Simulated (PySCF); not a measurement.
Consider C₆H₁₁OS (SMILES CCCO/C(C)=C\[S-]) (charge −1).

Input file:

```
{"job": {"kind": "nmr", "xc": "PBE0", "basis": "pcSseg-1"}, "charge": -1, "multiplicity": 1}
C      3.080494    -0.404486    -0.232334
C      1.866728    -0.017374     0.600633
C      0.601890     0.047053    -0.248619
O     -0.479105     0.393924     0.588361
C     -1.767819     0.102274     0.104848
C     -2.726514     1.183059     0.540073
C     -2.167604    -0.958678    -0.613800
S     -1.310632    -2.323707    -1.210034
H      2.909656    -1.366305    -0.709323
H      3.259300     0.334695    -1.011370
H      3.972069    -0.474449     0.390077
H      2.030072     0.953082     1.079373
H      1.705688    -0.754480     1.389484
H      0.718216     0.806716    -1.043958
H      0.414228    -0.924397    -0.725370
H     -3.755043     0.884861     0.348318
H     -2.605101     1.376781     1.607875
H     -2.528362     2.120038     0.009417
H     -3.227964    -0.969357    -0.871114
```

Run with:

```sh
OMP_NUM_THREADS=1 python probes_run.py task.json out
```

Geometry: GFN2-xTB.

All numbers below come from PySCF 2.14.0, PBE0/pcSseg-1, SCF density, gas phase, non-relativistic.

### What can the converged electron density and electron localisation function tell about the bonding?

C–C (1.34 Å): ρ is about 2.2 e/Å³ halfway; the ELF peaks at about 0.90 between the atoms (a short, multiple covalent bond).
C–O (1.41 Å): ρ at the midpoint is about 2.1 e/Å³, with its minimum of 1.8 e/Å³ about 0.5 Å from C; the ELF peaks at about 0.90 between the atoms: a shared but strongly polarised pair.
C–S (1.72 Å): the density is about 1.4 e/Å³ at the midpoint; the ELF peaks at about 0.90 between the atoms: a covalent bond.
C–H (1.09 Å): ρ is about 2 e/Å³ halfway; the ELF climbs to about 1 towards the hydrogen, as it does in any bond to H: a covalent bond by its length.

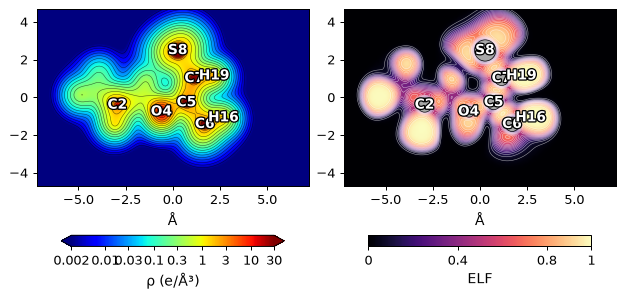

Computed electron density and electron localisation function on the plane of atoms C6, C5 and C7, in this order. Grey discs cover the atomic cores in the ELF map. 

The PBE0/pcSseg-1 NMR shielding run behind this (19 atoms in its input) took 43 s of wall time on one thread of Intel Xeon Platinum 8488C, with a peak memory of 0.88 GiB. The host was shared with other jobs, which can slow a run.
